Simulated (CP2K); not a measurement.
# Core excitations of formyl fluoride at the C K edge

The C K edge of one free molecule of formyl fluoride (CHFO), computed by linear-response time-dependent DFT in CP2K (PBE with 45 % exact exchange, aug-cc-pVTZ basis) at a relaxed geometry; the core level is corrected by the GW2X method. Each line is drawn as a Gaussian of 0.4 eV full width. The dashed line marks the ionisation threshold.

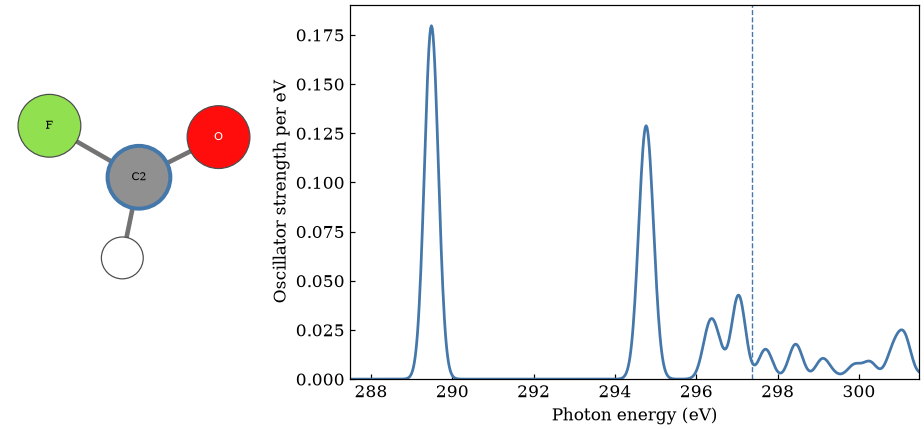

The first maximum lies at 289.5 eV, 7.9 eV below the threshold at 297.4 eV. Against measured spectra such C 1s lines come out up to 2.5 eV too high, by how much varies from molecule to molecule. Vibrations aren't included. Lines above the threshold stand for a continuum and depend on the basis set.

Run time: 18 s on 2 threads of Arm Neoverse V2, shared host (CP2K, core-level spectrum, PBEh(45%), all-electron, CHFO, 4 atoms, basis aug-cc-pVTZ).
